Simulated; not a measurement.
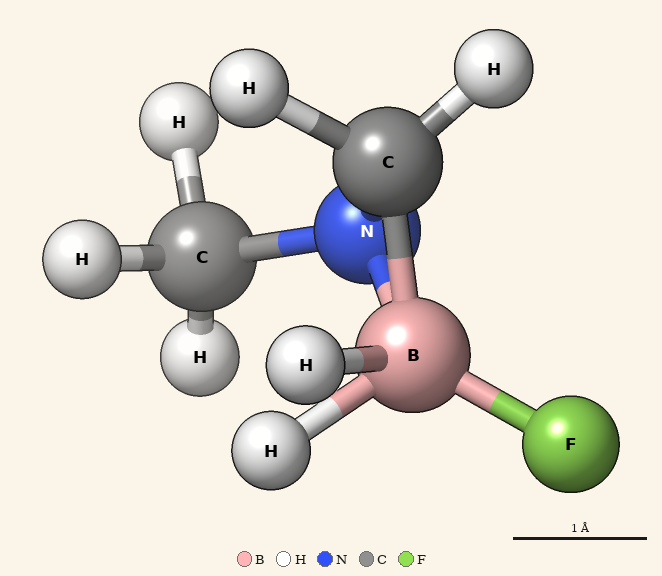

Starting geometry of the run.

Input file:

```yaml
crystal:
  periodic: [false, false, false]
  atoms:
    - {symbol: B, position_ang: [-0.613334, -0.121009, -0.989705]}
    - {symbol: H, position_ang: [-0.424976, -1.445618, -0.833437]}
    - {symbol: N, position_ang: [-0.285403, 0.611196, 0.192782]}
    - {symbol: C, position_ang: [-0.245788, -0.082406, 1.532121]}
    - {symbol: C, position_ang: [0.595494, 0.677768, -0.735009]}
    - {symbol: H, position_ang: [0.231424, -1.049015, -1.371029]}
    - {symbol: F, position_ang: [-1.555304, 0.154775, -1.969764]}
    - {symbol: H, position_ang: [0.293013, 0.659934, 2.255021]}
    - {symbol: H, position_ang: [-1.070708, -0.408897, 1.863134]}
    - {symbol: H, position_ang: [0.489704, -0.910262, 1.526205]}
    - {symbol: H, position_ang: [0.788109, 1.638259, -1.167048]}
    - {symbol: H, position_ang: [1.707947, 0.209998, -0.382978]}
basis:
  gaussian: {orbitals: def2-SVPD}
hamiltonian: {xc: {name: revPBE}, dispersion: d4}
saddle:
  f_tol: 0.1
  max_steps: 40
  mode_guess:
    - [0.0913, 0.4168, -0.0593]
    - [0.2170, -0.1246, -0.1374]
    - [-0.0612, -0.0259, 0.0261]
    - [-0.0177, 0.0129, 0.0078]
    - [-0.0029, 0.1383, -0.0901]
    - [-0.3050, -0.6247, 0.1438]
    - [0.0064, -0.1234, -0.0401]
    - [0.0531, -0.0062, -0.0089]
    - [-0.0058, 0.0321, 0.0586]
    - [-0.0358, -0.0182, -0.0140]
    - [0.0954, 0.2904, 0.2409]
    - [-0.0348, 0.0324, -0.1272]
```

It was started with:

```sh
dft run in.yaml --threads 4 --pin off --events-out ev --progress --plain --max-ram 9574MiB
```

Output (its end):

```
mean field -7063.64089528 eV, -259.5840149939 hartree, gradient 2.7e-5 eV, S^2 0.000000; 1 other end points of the search recorded, 0 dependent functions left out
the calculation of the forces begins
reference -7063.64095479 eV, -259.5840171808 hartree; 20, 20 occupied and 139, 139 virtual orbitals, 1305 factors
saddle step   8: F+E_penalty+E_count = -7064.35612447 eV  max|allowed force component| = 5.401e-3 eV/Å  curvature = -2.0761 eV/Å² (error put at 0.0013; -2.0773 at half of saddle.amplitude)  mode residual = 5.98e-1 eV/Å²  Δτ_max = 0.0243 Å  (1 rotations, 62 force calls, 1359 SCF iters)  order check (unasked): positive, curvature across the mode = +0.1545 eV/Å²; +0.0775 less its residual, +0.0774 less it at half of saddle.amplitude; error put at 0.0002 (54 force calls)  cluster: 3 rotations left out, max|force component along them| = 3.038e-8 eV/Å
Total energy: -7064.35618397 eV, -259.6103013684 hartree
Atom 0 at    -0.621552    -0.095695    -1.052004 Å, force    -0.000126    -0.005401     0.000722 eV/Å
Atom 1 at    -0.469975    -1.433077    -0.858292 Å, force     0.000329     0.003258    -0.003369 eV/Å
Atom 2 at    -0.359895     0.547260     0.236860 Å, force    -0.001071    -0.002273     0.000171 eV/Å
Atom 3 at    -0.169133    -0.055990     1.545237 Å, force     0.001303     0.001180    -0.001114 eV/Å
Atom 4 at     0.741815     0.706130    -0.679735 Å, force     0.005127    -0.001500     0.000013 eV/Å
Atom 5 at     0.221091    -1.089655    -1.407057 Å, force    -0.003236     0.001753     0.003297 eV/Å
Atom 6 at    -1.623470     0.102831    -1.979842 Å, force     0.001632     0.001039     0.000239 eV/Å
Atom 7 at     0.210589     0.701505     2.260226 Å, force    -0.000266    -0.000906    -0.000618 eV/Å
Atom 8 at    -1.137920    -0.436409     1.920425 Å, force    -0.000778     0.000287     0.001077 eV/Å
Atom 9 at     0.561370    -0.900711     1.529810 Å, force     0.000151     0.001138    -0.000444 eV/Å
Atom 10 at     0.860622     1.697327    -1.148772 Å, force    -0.000992    -0.001871     0.000483 eV/Å
Atom 11 at     1.696634     0.191207    -0.446563 Å, force    -0.002076     0.003294    -0.000456 eV/Å
Dipole moment:     0.428642    -0.376451     0.254472 e Å
```

Self-consistency was reached.

The calculation behind this (12 atoms in its input) took 1.7 min of wall time on 4 threads of Arm Neoverse V1. The host was shared, so the time is rough. The program was a development build.
